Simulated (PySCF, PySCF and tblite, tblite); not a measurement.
# C3H7NS: a path driven as ring inversion, and NMR exchange

Aim: the barrier and rate of ring inversion in C3H7NS (`C1CSCN1`), and what it does to NMR lines.

Programs: PySCF 2.14.0 with density-fitted response routines of our own, and tblite 0.8.0. All values are computed, except where a source is named. Atoms count from 0 throughout.

## Step 1: The molecule as given

12 atoms, charge 0, multiplicity 1; geometry from: force field or distance geometry start.

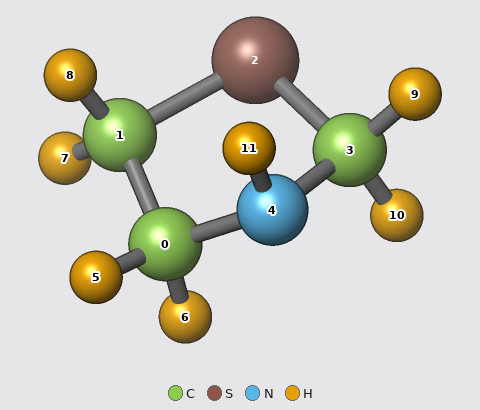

The starting geometry (carbon green, sulfur brown, nitrogen blue, hydrogen amber), atoms numbered.

## Step 2: GFN2-xTB relaxation, start minimum

Job settings and geometry (Å):

```
{"job": {"xc": "GFN2-xTB", "basis": "xTB", "kind": "relax"}, "charge": 0, "multiplicity": 1}
C     -0.527900    -0.819400    -0.304000
C     -1.242100     0.461400     0.144200
S      0.067200     1.712800     0.086600
C      1.382600     0.514500    -0.131800
N      0.834900    -0.804400     0.234000
H     -1.078200    -1.703300     0.049000
H     -0.509700    -0.874400    -1.402500
H     -2.072800     0.721600    -0.488800
H     -1.584200     0.364800     1.187500
H      2.231700     0.756200     0.519100
H      1.720100     0.511700    -1.165700
H      0.779700    -0.842400     1.246400
```

Launch:

```bash
$ OMP_NUM_THREADS=1 python ens_run.py task.json out
```

This one command runs the whole study; its stages follow in the order run.

Log:

```text
step      E/eV     max force
  0    -439.46021    1.849
  1    -439.54030    0.790
  2    -439.56356    0.275
  3    -439.56889    0.175
  4    -439.57410    0.231
  5    -439.57817    0.202
  6    -439.58139    0.178
  7    -439.58339    0.093
  8    -439.58445    0.087
  9    -439.58512    0.070
 10    -439.58575    0.067
 11    -439.58634    0.069
 12    -439.58677    0.049
 13    -439.58702    0.040
 14    -439.58721    0.036
 15    -439.58739    0.036
 16    -439.58753    0.029
 17    -439.58762    0.025
 18    -439.58770    0.027
 19    -439.58779    0.029
 20    -439.58791    0.033
 21    -439.58802    0.029
 22    -439.58812    0.029
 23    -439.58825    0.036
 24    -439.58845    0.050
 25    -439.58867    0.049
 26    -439.58885    0.040
 27    -439.58900    0.041
 28    -439.58915    0.040
 29    -439.58931    0.045
 30    -439.58943    0.034
 31    -439.58949    0.017
 32    -439.58951    0.016
 33    -439.58954    0.015
 34    -439.58956    0.017
 35    -439.58958    0.011
 36    -439.58959    0.008
 37    -439.58960    0.005
 38    -439.58960    0.004
 39    -439.58960    0.003
 40    -439.58960    0.004
 41    -439.58961    0.003
```

Gain 0.129 eV; displacement 0.06 Å root mean square.

## Step 3: Relaxed scan, ring torsion 2 driven

Job settings and geometry (Å):

```
{"job": {"xc": "GFN2-xTB", "basis": "xTB", "coordinate": [["t", [1, 2, 3, 4], 1.0]], "kind": "drive"}, "charge": 0, "multiplicity": 1}
C     -0.519453    -0.823459    -0.280977
C     -1.241858     0.467740     0.142551
S      0.041914     1.764398     0.153093
C      1.377095     0.475269    -0.117738
N      0.831723    -0.784893     0.230431
H     -1.040244    -1.709344     0.082885
H     -0.460541    -0.866359    -1.372398
H     -2.031261     0.751778    -0.548834
H     -1.651036     0.389500     1.150621
H      2.245636     0.743337     0.477243
H      1.619343     0.504301    -1.181288
H      0.829880    -0.912955     1.238384
```

Log:

```text
point  coordinate     E/eV
  0     -9.500     -439.57720
  1     -0.700     -439.54221
  2      8.200     -439.48637
  3     17.200     -439.41520
```

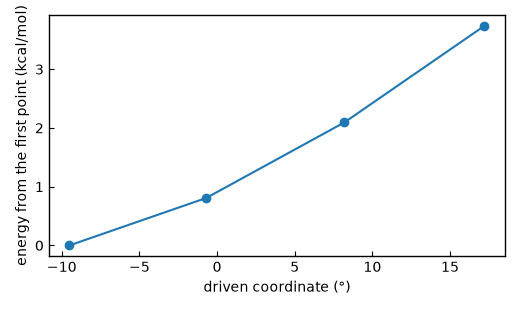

Energy along the scan.

## Step 4: Relaxed scan, ring torsion 4 driven

Job settings and geometry (Å):

```
{"job": {"xc": "GFN2-xTB", "basis": "xTB", "coordinate": [["t", [3, 4, 0, 1], 1.0]], "kind": "drive"}, "charge": 0, "multiplicity": 1}
C     -0.517539    -0.822461    -0.291150
C     -1.240670     0.468315     0.132426
S      0.043959     1.764287     0.149223
C      1.379764     0.475300    -0.119515
N      0.832459    -0.785477     0.223424
H     -1.039355    -1.708871     0.069931
H     -0.456340    -0.863798    -1.382509
H     -2.027304     0.753788    -0.561466
H     -1.653483     0.389140     1.138970
H      2.246122     0.741464     0.479571
H      1.626517     0.507472    -1.181894
H      0.828874    -0.917147     1.230861
```

Log:

```text
point  coordinate     E/eV
  0    -35.600     -439.54714
  1    -21.500     -439.49036
  2     -7.300     -439.44678
  3      6.700     -439.40658
  4     20.700     -439.36802
  5     35.000     -439.33979
  6     49.600     -439.37306
```

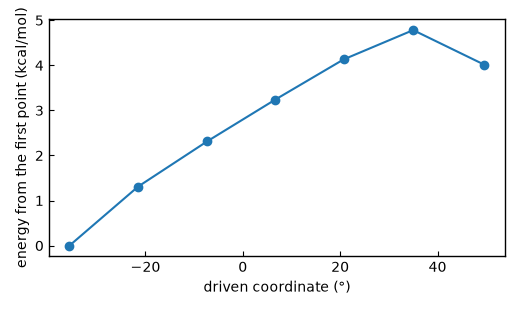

Energy along the scan.

## Step 5: Nudged elastic band, leg 1

Job settings and geometry (Å):

```
{"job": {"xc": "GFN2-xTB", "basis": "xTB", "kind": "neb"}, "charge": 0, "multiplicity": 1}
C     -0.519453    -0.823459    -0.280977
C     -1.241858     0.467740     0.142551
S      0.041914     1.764398     0.153093
C      1.377095     0.475269    -0.117738
N      0.831723    -0.784893     0.230431
H     -1.040244    -1.709344     0.082885
H     -0.460541    -0.866359    -1.372398
H     -2.031261     0.751778    -0.548834
H     -1.651036     0.389500     1.150621
H      2.245636     0.743337     0.477243
H      1.619343     0.504301    -1.181288
H      0.829880    -0.912955     1.238384
```

Log:

```text
image   E - E0 / eV
  0       0.0000
  1       0.0474
  2       0.0057
  3       0.0907
  4       0.1867
  5       0.2505
  6       0.2047
```

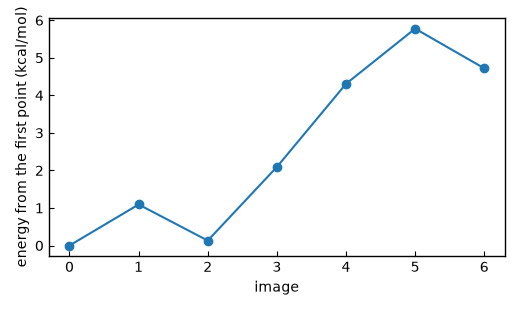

Energy along the band.

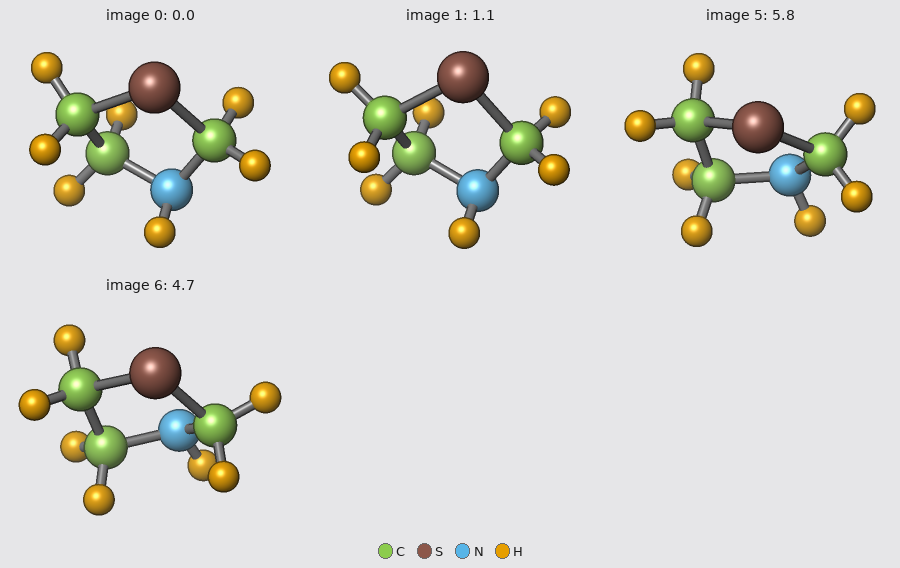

Images along the band, with energies in kcal/mol.

## Step 6: Saddle search, leg 1

Job settings and geometry (Å):

```
{"job": {"xc": "GFN2-xTB", "basis": "xTB", "kind": "saddle"}, "charge": 0, "multiplicity": 1}
C     -0.591882    -0.862621     0.038629
C     -1.265928     0.489367    -0.087095
S     -0.076512     1.619334     0.699064
C      1.307919     0.620213     0.038329
N      0.783416    -0.661322    -0.388034
H     -0.668735    -1.213325     1.080966
H     -1.057134    -1.604545    -0.616327
H     -1.389827     0.779980    -1.129891
H     -2.213391     0.549898     0.440213
H      2.067959     0.553960     0.823547
H      1.728448     1.151776    -0.821566
H      1.375667    -1.422715    -0.077836
```

Log:

```text
step      E/eV     max force
  0    -439.33909   0.0163
  1    -439.33914   0.0017
lowest wavenumbers (cm-1): -127.1 227.8 453.8 528.3 709.7 730.0
```

Point group C1; 1 imaginary mode, 127i cm⁻¹, carried by N4, C3, H10, H9. Steps downhill from it reached both ends.

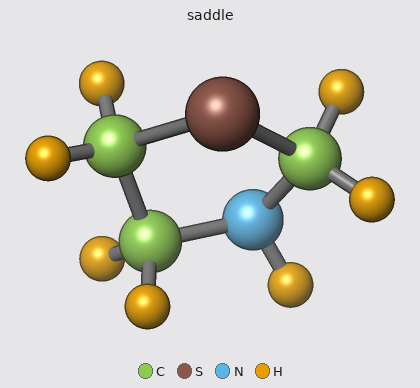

The saddle point.

## Step 7: Shieldings, start: PBE/pcSseg-1

Job settings and geometry (Å):

```
{"job": {"kind": "nmr", "xc": "PBE", "basis": "pcSseg-1", "pop": false}, "charge": 0, "multiplicity": 1}
C     -0.519453    -0.823459    -0.280977
C     -1.241858     0.467740     0.142551
S      0.041914     1.764398     0.153093
C      1.377095     0.475269    -0.117738
N      0.831723    -0.784893     0.230431
H     -1.040244    -1.709344     0.082885
H     -0.460541    -0.866359    -1.372398
H     -2.031261     0.751778    -0.548834
H     -1.651036     0.389500     1.150621
H      2.245636     0.743337     0.477243
H      1.619343     0.504301    -1.181288
H      0.829880    -0.912955     1.238384
```

Log:

```text
coarse grid: 10288 points
cycle   1  E = -570.9451630043  dE =  4.433e-01  |g| = 3.971e-01  |ddm| = 3.144e+00
cycle   2  E = -570.8984439718  dE =  4.672e-02  |g| = 6.061e-01  |ddm| = 1.072e+00
cycle   3  E = -570.9856507989  dE = -8.721e-02  |g| = 1.172e-01  |ddm| = 6.910e-01
cycle   4  E = -570.9890966301  dE = -3.446e-03  |g| = 3.442e-02  |ddm| = 2.075e-01
cycle   5  E = -570.9893579142  dE = -2.613e-04  |g| = 9.291e-03  |ddm| = 5.115e-02
cycle   6  E = -570.9893762796  dE = -1.837e-05  |g| = 3.891e-03  |ddm| = 1.272e-02
cycle   7  E = -570.9893799391  dE = -3.660e-06  |g| = 8.285e-04  |ddm| = 4.814e-03
final grid: 93968 points
cycle   8  E = -571.0305451980  dE = -1.314e-05  |g| = 1.470e-02  |ddm| = 3.068e-02
cycle   9  E = -571.0303958502  dE =  1.493e-04  |g| = 2.819e-02  |ddm| = 3.997e-02
cycle  10  E = -571.0305968594  dE = -2.010e-04  |g| = 2.178e-03  |ddm| = 3.082e-02
cycle  11  E = -571.0305981599  dE = -1.301e-06  |g| = 5.862e-04  |ddm| = 3.420e-03
cycle  12  E = -571.0305982335  dE = -7.360e-08  |g| = 1.184e-04  |ddm| = 6.403e-04
cycle  13  E = -571.0305982364  dE = -2.830e-09  |g| = 4.062e-05  |ddm| = 1.685e-04
cycle  14  E = -571.0305982367  dE = -3.687e-10  |g| = 1.107e-05  |ddm| = 4.730e-05
converged SCF energy = -571.0305982367

GIAO shielding tensors (ppm)
atom      isotropic    diamagn.    paramagn.     s11        s22        s33       span
  0 C      123.736     246.272    -122.535     77.342    133.142    160.725     83.383
  1 C      141.519     250.664    -109.145    103.931    158.194    162.433     58.502
  2 S      462.512    1055.765    -593.254    231.048    441.491    714.996    483.948
  3 C      118.663     248.242    -129.578     62.100    136.145    157.745     95.646
  4 N      179.804     320.112    -140.309    158.672    175.630    205.109     46.436
  5 H       27.902      29.396      -1.495     22.694     26.633     34.377     11.683
  6 H       29.053      29.863      -0.809     22.907     27.427     36.826     13.919
  7 H       28.563      29.777      -1.214     23.298     26.366     36.026     12.728
  8 H       28.978      30.453      -1.475     22.769     26.884     37.281     14.512
  9 H       27.185      29.159      -1.974     21.891     25.942     33.722     11.830
 10 H       27.354      29.411      -2.058     20.189     26.315     35.557     15.369
 11 H       30.762      32.771      -2.010     22.599     29.172     40.513     17.914
```

Wall time 14 s (1 thread of Intel Xeon Platinum 8488C, shared host); peak memory 0.57 GiB.

Key values: HOMO -4.90 eV, LUMO -0.05 eV; dipole 1.80 D.

## Step 8: Shieldings, saddle of leg 1: PBE/pcSseg-1

Job settings and geometry (Å):

```
{"job": {"kind": "nmr", "xc": "PBE", "basis": "pcSseg-1", "pop": false}, "charge": 0, "multiplicity": 1}
C     -0.591484    -0.863057     0.036792
C     -1.264909     0.489578    -0.087062
S     -0.075808     1.617115     0.701910
C      1.307604     0.619468     0.037098
N      0.785222    -0.663636    -0.386128
H     -0.671417    -1.215037     1.078218
H     -1.057525    -1.602864    -0.619798
H     -1.388584     0.784727    -1.128459
H     -2.212071     0.548161     0.440892
H      2.069969     0.557933     0.820248
H      1.722971     1.150532    -0.825480
H      1.376031    -1.422919    -0.068232
```

Log:

```text
coarse grid: 10288 points
cycle   1  E = -570.9329341623  dE =  4.586e-01  |g| = 4.179e-01  |ddm| = 3.155e+00
cycle   2  E = -570.8671806493  dE =  6.575e-02  |g| = 6.792e-01  |ddm| = 1.132e+00
cycle   3  E = -570.9775844515  dE = -1.104e-01  |g| = 1.006e-01  |ddm| = 7.376e-01
cycle   4  E = -570.9800880674  dE = -2.504e-03  |g| = 2.912e-02  |ddm| = 1.794e-01
cycle   5  E = -570.9802771443  dE = -1.891e-04  |g| = 7.803e-03  |ddm| = 4.471e-02
cycle   6  E = -570.9802907938  dE = -1.365e-05  |g| = 2.600e-03  |ddm| = 9.849e-03
cycle   7  E = -570.9802923706  dE = -1.577e-06  |g| = 8.701e-04  |ddm| = 3.442e-03
final grid: 93968 points
cycle   8  E = -571.0217631400  dE = -1.204e-05  |g| = 1.424e-02  |ddm| = 3.115e-02
cycle   9  E = -571.0216349524  dE =  1.282e-04  |g| = 2.658e-02  |ddm| = 3.605e-02
cycle  10  E = -571.0218121091  dE = -1.772e-04  |g| = 1.642e-03  |ddm| = 2.684e-02
cycle  11  E = -571.0218128769  dE = -7.678e-07  |g| = 4.335e-04  |ddm| = 2.816e-03
cycle  12  E = -571.0218129148  dE = -3.795e-08  |g| = 8.625e-05  |ddm| = 4.134e-04
cycle  13  E = -571.0218129162  dE = -1.392e-09  |g| = 3.484e-05  |ddm| = 1.256e-04
cycle  14  E = -571.0218129165  dE = -2.535e-10  |g| = 8.474e-06  |ddm| = 3.991e-05
converged SCF energy = -571.0218129165

GIAO shielding tensors (ppm)
atom      isotropic    diamagn.    paramagn.     s11        s22        s33       span
  0 C      124.321     245.594    -121.273     93.825    130.148    148.989     55.164
  1 C      143.212     249.458    -106.246    115.656    151.231    162.749     47.093
  2 S      470.398    1055.232    -584.834    294.297    402.738    714.160    419.863
  3 C      124.427     245.452    -121.025     84.308    127.323    161.651     77.343
  4 N      209.787     318.192    -108.405    135.118    201.754    292.489    157.371
  5 H       28.257      29.822      -1.566     23.128     26.126     35.515     12.386
  6 H       27.970      28.901      -0.932     23.122     26.037     34.750     11.627
  7 H       28.403      29.799      -1.396     22.433     26.120     36.655     14.222
  8 H       28.947      29.266      -0.319     24.313     26.222     36.307     11.994
  9 H       27.246      28.865      -1.618     22.468     25.665     33.606     11.139
 10 H       26.927      28.560      -1.633     20.298     25.829     34.654     14.356
 11 H       30.779      32.010      -1.230     20.489     30.103     41.746     21.257
```

Wall time 14 s (1 thread of Intel Xeon Platinum 8488C, shared host); peak memory 0.57 GiB.

This run: HOMO -4.88 eV, LUMO -0.17 eV; dipole 1.73 D.

## Step 9: Shieldings, end: PBE/pcSseg-1

Job settings and geometry (Å):

```
{"job": {"kind": "nmr", "xc": "PBE", "basis": "pcSseg-1", "pop": false}, "charge": 0, "multiplicity": 1}
C     -0.537896    -0.826546     0.024290
C     -1.304197     0.482487    -0.100511
S     -0.060888     1.785538     0.214419
C      1.317814     0.586454     0.098429
N      0.752270    -0.550641    -0.571887
H     -0.464124    -1.113203     1.088104
H     -1.032467    -1.629173    -0.525641
H     -1.685934     0.625155    -1.110057
H     -2.110106     0.578242     0.622592
H      1.663998     0.387966     1.125771
H      2.125436     1.025777    -0.486579
H      1.377197    -1.348736    -0.552303
```

Log:

```text
coarse grid: 10288 points
cycle   1  E = -570.9341283460  dE =  4.653e-01  |g| = 4.160e-01  |ddm| = 3.168e+00
cycle   2  E = -570.8675420407  dE =  6.659e-02  |g| = 6.807e-01  |ddm| = 1.209e+00
cycle   3  E = -570.9791579169  dE = -1.116e-01  |g| = 9.765e-02  |ddm| = 7.846e-01
cycle   4  E = -570.9814503481  dE = -2.292e-03  |g| = 2.898e-02  |ddm| = 1.650e-01
cycle   5  E = -570.9816311629  dE = -1.808e-04  |g| = 7.493e-03  |ddm| = 4.079e-02
cycle   6  E = -570.9816435043  dE = -1.234e-05  |g| = 2.336e-03  |ddm| = 9.165e-03
cycle   7  E = -570.9816446913  dE = -1.187e-06  |g| = 9.193e-04  |ddm| = 3.235e-03
final grid: 93968 points
cycle   8  E = -571.0235980240  dE = -1.518e-05  |g| = 1.390e-02  |ddm| = 3.157e-02
cycle   9  E = -571.0234783396  dE =  1.197e-04  |g| = 2.578e-02  |ddm| = 3.580e-02
cycle  10  E = -571.0236449825  dE = -1.666e-04  |g| = 1.472e-03  |ddm| = 2.602e-02
cycle  11  E = -571.0236455476  dE = -5.652e-07  |g| = 4.242e-04  |ddm| = 2.277e-03
cycle  12  E = -571.0236455838  dE = -3.614e-08  |g| = 8.108e-05  |ddm| = 3.827e-04
cycle  13  E = -571.0236455851  dE = -1.325e-09  |g| = 3.032e-05  |ddm| = 1.217e-04
cycle  14  E = -571.0236455853  dE = -1.853e-10  |g| = 8.498e-06  |ddm| = 3.503e-05
converged SCF energy = -571.0236455853

GIAO shielding tensors (ppm)
atom      isotropic    diamagn.    paramagn.     s11        s22        s33       span
  0 C      126.950     246.475    -119.525    100.094    121.021    159.734     59.640
  1 C      144.765     248.427    -103.661    115.196    156.400    162.700     47.504
  2 S      480.967    1055.119    -574.152    277.091    439.178    726.633    449.542
  3 C      123.724     246.972    -123.248     90.359    121.725    159.089     68.730
  4 N      194.248     318.372    -124.124    142.440    181.509    258.793    116.353
  5 H       28.803      29.971      -1.168     23.033     27.266     36.109     13.076
  6 H       27.972      29.213      -1.242     23.592     25.824     34.499     10.908
  7 H       28.523      29.337      -0.815     22.340     26.442     36.786     14.446
  8 H       28.845      29.188      -0.343     23.803     26.537     36.194     12.391
  9 H       27.326      29.279      -1.953     20.579     26.245     35.155     14.576
 10 H       27.280      28.484      -1.203     22.784     25.045     34.011     11.227
 11 H       30.460      31.624      -1.164     21.161     28.616     41.605     20.444
```

Run time: 13 s. Hardware: 1 thread of Intel Xeon Platinum 8488C, shared host; peak memory 0.57 GiB.

In short: HOMO -4.91 eV, LUMO -0.02 eV; dipole 2.41 D.

## Step 10: The path in numbers

Job settings and geometry (Å):

```
{"job": {"smiles": "C1CSCN1", "charge": 0, "mult": 1, "motion": "ring", "what": "5-membered ring", "atoms": [0, 1, 2, 3, 4], "ring": [0, 1, 2, 3, 4], "study": "path", "level": {"kind": "nmr", "xc": "PBE", "basis": "pcSseg-1"}, "fields": [80, 270, 600], "first": 5, "seed": 607, "kind": "path"}, "charge": 0, "multiplicity": 1}
C     -0.519453    -0.823459    -0.280977
C     -1.241858     0.467740     0.142551
S      0.041914     1.764398     0.153093
C      1.377095     0.475269    -0.117738
N      0.831723    -0.784893     0.230431
H     -1.040244    -1.709344     0.082885
H     -0.460541    -0.866359    -1.372398
H     -2.031261     0.751778    -0.548834
H     -1.651036     0.389500     1.150621
H      2.245636     0.743337     0.477243
H      1.619343     0.504301    -1.181288
H      0.829880    -0.912955     1.238384
```

Log:

```text
stationary points (kcal/mol above the start)
  n  kind          group   xTB      DFT    lowest mode
  0  minimum      C1       0.00     0.00     127.0
  1  saddle       C1       5.78     5.59    -127.1
  2  minimum      C1       4.72     4.45     110.5

GFN2-xTB energies: T/K, barrier G, reaction G (kcal/mol), k forward, k back (1/s)
 150.00     5.18     4.16   8.98e+04   1.03e+11
 200.00     5.24     4.14   7.82e+06   2.64e+11
 250.00     5.32     4.13   1.16e+08   4.73e+11
 298.15     5.41     4.11   6.71e+08   6.95e+11
 350.00     5.52     4.10    2.6e+09   9.41e+11
 400.00     5.64     4.08    6.9e+09   1.17e+12
 500.00     5.91     4.05   2.73e+10   1.62e+12

PBE/pcSseg-1 + D3(BJ) energies: T/K, barrier G, reaction G (kcal/mol), k forward, k back (1/s)
 150.00     4.99     3.89   1.65e+05   7.58e+10
 200.00     5.06     3.87   1.23e+07    2.1e+11
 250.00     5.14     3.86   1.68e+08   3.94e+11
 298.15     5.23     3.84   9.12e+08   5.96e+11
 350.00     5.34     3.82   3.37e+09   8.25e+11
 400.00     5.46     3.81   8.68e+09   1.05e+12
 500.00     5.72     3.78   3.28e+10   1.47e+12
```

Barriers by level (kcal/mol; entropies in cal/(mol K)). Zero-point and thermal terms come from xTB in every row. ΔG‡ leaves symmetry out; the rate counts one path; effective ΔG‡, where given, is the barrier that would give that rate by Eyring's equation alone:

```csv
level,ΔE‡,with zero-point,ΔH‡,ΔS‡,ΔG‡ (298 K),ΔE of reaction,k at 298 K (1/s),effective ΔG‡
GFN2-xTB,5.78,5.09,4.74,-2.2,5.41,4.72,6.7e+08,5.41
PBE/pcSseg-1 + D3(BJ),5.59,4.90,4.56,-2.2,5.23,4.45,9.1e+08,5.23
```

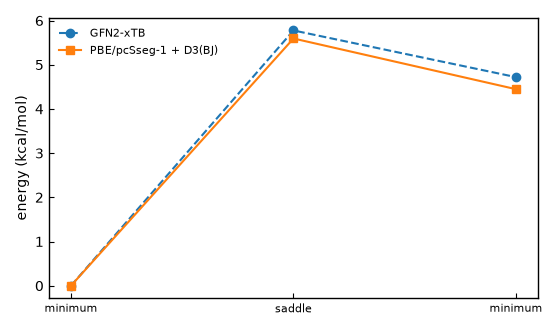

The xTB stationary points, at both levels.

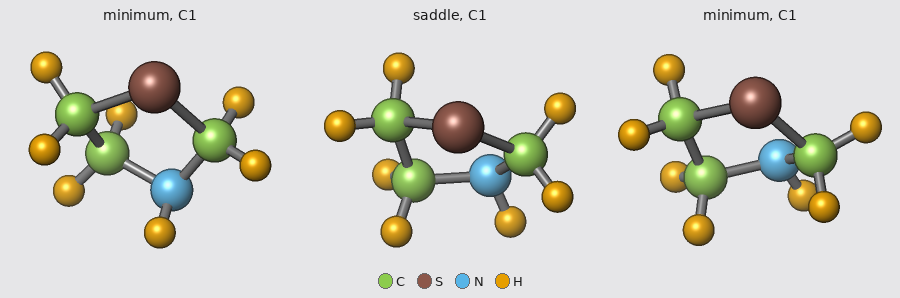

The stationary points in order.

Sites that the driver pairs across this motion, and where their lines would merge (no couplings; faster rotations, inversion at nitrogen or exchange between molecules can average them sooner):

| nucleus | sites: shielding (ppm) | proton frequency (MHz) | spread (Hz) | coalescence (K) | lines at 298 K |
| --- | --- | --- | --- | --- | --- |
| 15N | N4: 179.8; N4 (end): 194.2 | 600 | 879 | not given | – |
| 13C | C3: 118.7; C3 (end): 123.7 | 600 | 764 | not given | – |
| 1H | H6: 29.05; H6 (end): 27.97 | 600 | 649 | not given | – |
| 1H | H5: 27.90; H5 (end): 28.80 | 600 | 541 | not given | – |
| 13C | C1: 141.5; C1 (end): 144.8 | 600 | 490 | not given | – |
| 13C | C0: 123.7; C0 (end): 127.0 | 600 | 485 | not given | – |
| 1H | H11: 30.76; H11 (end): 30.46 | 600 | 181 | not given | – |
| 1H | H9: 27.18; H9 (end): 27.33 | 600 | 85 | not given | – |

A dash: the driver gave no coalescence for this row (it judged the minor form too scarce).

Rows that set an atom against itself at the end compare its shielding in the two forms.

[end of part 1 of 2]
